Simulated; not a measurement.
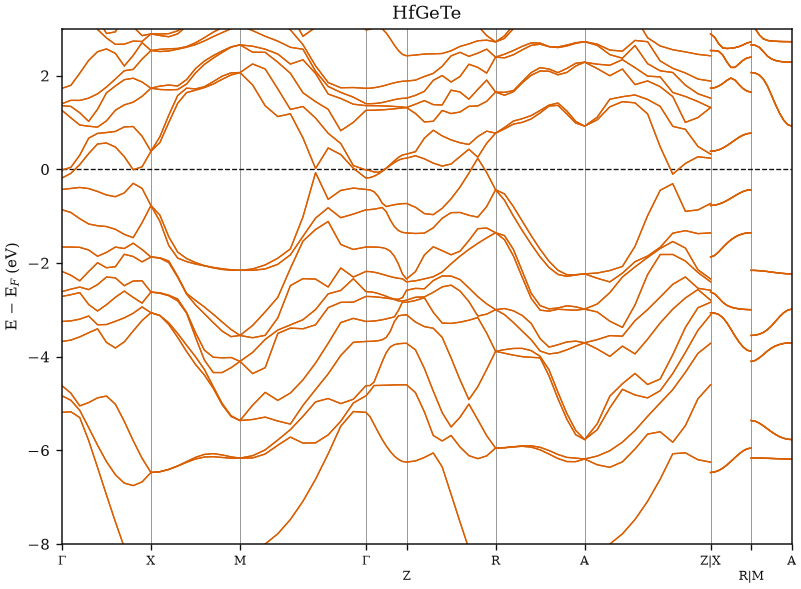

Band structure. Energies are counted from the Fermi level.

Which Bravais lattice do the labels of the path belong to?

A primitive tetragonal lattice: the path Γ–X–M–Γ–Z–R–A–Z|X–R|M–A runs through the special points of its Brillouin zone.

System: HfGeTe, space group P4/nmm (No. 129), 6 atoms in the cell, PbFCl type.

```xyz
6
Lattice="3.8726 0.0000 0.0000 0.0000 3.8726 0.0000 0.0000 0.0000 8.4886" Properties=species:S:1:pos:R:3 pbc="T T T"
Hf    1.9363    0.0000    2.0971
Hf    0.0000    1.9363    6.3916
Ge    0.0000    0.0000    0.0000
Ge    1.9363    1.9363    0.0000
Te    1.9363    0.0000    5.2702
Te    0.0000    1.9363    3.2184
```

Level of theory: DFT PBE, spin-orbit coupling, plane waves, PAW, 8×8×4 k mesh, Gaussian smearing of 0.05 eV.

Is there a gap at the Fermi level?

A metal: bands cross the Fermi level along this path.

On which lines of the path do bands cross the Fermi level?

Bands cross the Fermi level on Γ–X, M–Γ, Γ–Z, Z–R and A–Z, and not on X–M, R–A, X–R and M–A.

By band count a gap could open at this filling. What closes it?

The last band that the electron count would fill rises to 0.23 eV above the Fermi level between Z and R, leaving holes there, and the next band dips to 0.19 eV below it at Γ, holding electrons: an overlap of 0.42 eV.

Which levels at X lie nearest to the Fermi level?

At X the nearest levels lie 0.77 eV below and 0.38 eV above the Fermi level.

Run time: the PBE single point with spin-orbit coupling behind this (6 atoms in its input) took 99 s (wall time) on 8 threads of Intel Xeon Platinum 8259CL (Skylake/Cascade Lake), with a peak memory of 3.7 GiB. Launch command: `dft run input.yaml --threads 8 --pin off --max-ram 15360MiB --backend cpu --events-out ev --progress --plain --runs-dir out`. The host was shared, so the time is rough. The program was a development build.
